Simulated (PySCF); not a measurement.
C4H5ClOSi (SMILES O=C=C(Cl)/C=C/[SiH3])

```xyz
12

O     3.9198   -0.2267   -1.0740
C     2.9373   -0.2648   -0.4561
C     1.8286   -0.3070    0.2364
Cl    2.0346   -0.7726    1.9177
C     0.5106   -0.0063   -0.2831
C    -0.6220   -0.0486    0.4178
Si   -2.3151    0.3473   -0.2866
H     0.5094    0.2680   -1.3294
H    -0.5604   -0.3300    1.4614
H    -2.1756    0.7013   -1.6995
H    -3.1760   -0.8293   -0.1421
H    -2.8900    1.4680    0.4617
```

Geometry: GFN2-xTB.

Method: PBE0/pcSseg-1, SCF density, gas phase, non-relativistic (PySCF 2.14.0).

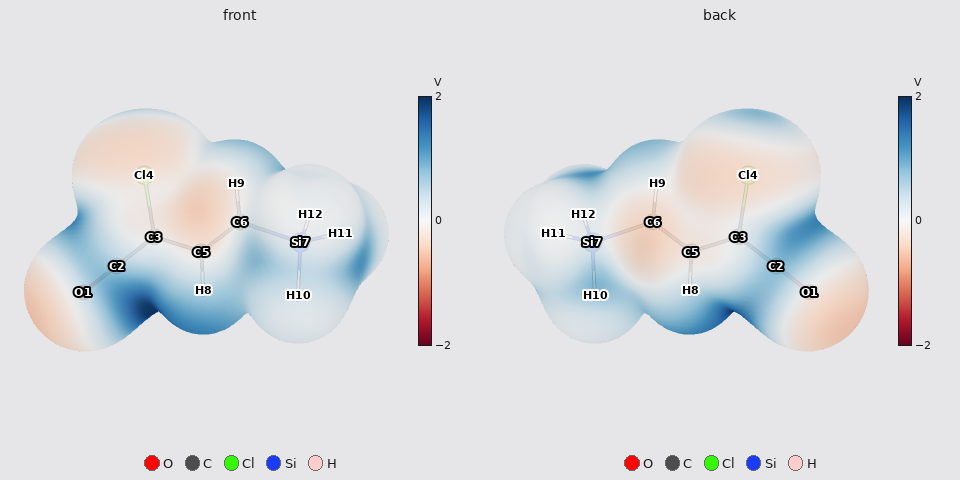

Figure 1. The electrostatic potential painted on the density surface at 0.002 e/bohr³, seen from the front and from behind; the colour scale runs from red (negative) to blue (positive).

Question: Where is the surface potential most negative and most positive?

Answer: The most negative region (about −0.5 V, or −12 kcal/mol for a unit charge) lies over O1, C5 and C6, the most positive (about +1.9 V, or +44 kcal/mol for a unit charge) over C2. Cl4 shows a σ-hole: about +0.8 V, or +18 kcal/mol for a unit charge at the tip opposite its bond, against about −0.1 V on its flanks.

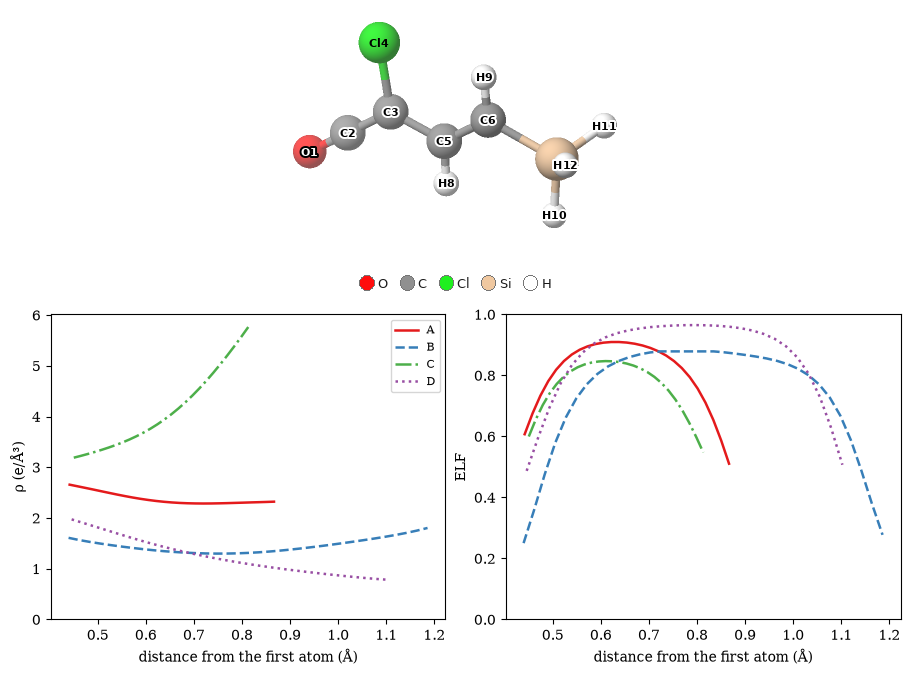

Figure 2. Total electron density and ELF along straight lines between neighbouring atoms. The curves leave out the atomic cores. The structure is drawn too.

Question: Which curve belongs to which contact (C–C, C–Cl, C–O and C–Si)? The first atom named is at distance zero.

Answer: Curve A: C–C (1.31 Å): the density is about 2.3 e/Å³ at the midpoint; the ELF peaks at about 0.90 between the atoms: a short, multiple covalent bond. Curve B: C–Cl (1.76 Å): ρ at the midpoint is about 1.4 e/Å³; the ELF peaks at about 0.90 between the atoms, as expected for localised, covalent bonding. Curve C: C–O (1.16 Å): ρ is about 3.6 e/Å³ halfway; the ELF peaks at about 0.85 between the atoms; a short, multiple covalent bond. Curve D: C–Si (1.88 Å): ρ at the midpoint is about 0.93 e/Å³; the ELF peaks at about 0.95 between the atoms; a covalent bond.

The PBE0/pcSseg-1 NMR shielding run behind this (12 atoms in its input) took 21 s of wall time on one thread of AMD EPYC 7R43, with a peak memory of 0.76 GiB. The host was shared, so the time is rough.
